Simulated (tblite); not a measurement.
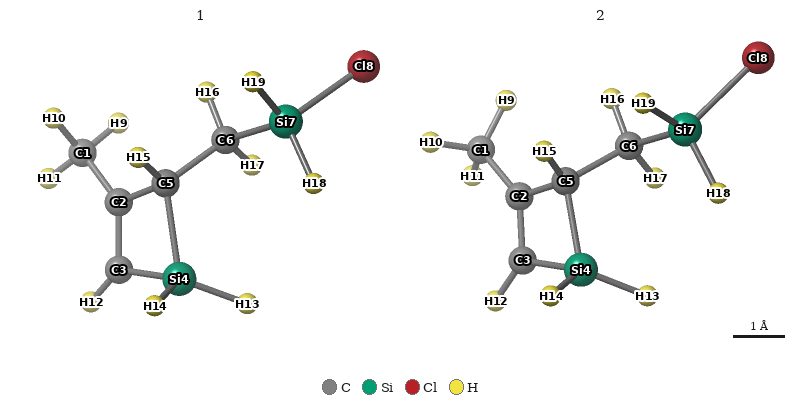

Two geometries of C5H11ClSi2, drawn at one scale. One is the start of a relaxation, the other its converged end. The picture is a ball-and-stick view, seen at a tilt.

All numbers below come from tblite 0.8.0, GFN2-xTB geometry optimisation, gas phase. 

> Which one is relaxed?

Structure 1 is the relaxed one. H9 moves most after the best rigid fit: 0.70 Å. Largest moves by element: H 0.70 Å, C 0.26 Å, Cl 0.24 Å, Si 0.21 Å. Near-neighbour distances that change, for instance: Si4–C5 1.821 → 1.935 Å, C3–Si4 1.790 → 1.880 Å, Si7–Cl8 2.089 → 2.023 Å, C2–C3 1.278 → 1.341 Å. Among the angles between lasting bonds that change: C3–C2–C5 95.7° → 104.8°, Si4–C3–H12 129.4° → 138.3°, C2–C3–Si4 102.0° → 95.0°. Among other motions, torsion angles change about C1–C2 by about 40°. After 119 geometry steps the energy has fallen by 1.043 eV.

Timing: the GFN2-xTB geometry optimisation behind this (19 atoms in its input) took 3.5 s of wall time on one thread of Intel Xeon at 2.7 GHz, with a peak memory of 0.18 GiB. The host was shared with other jobs, which can slow a run.
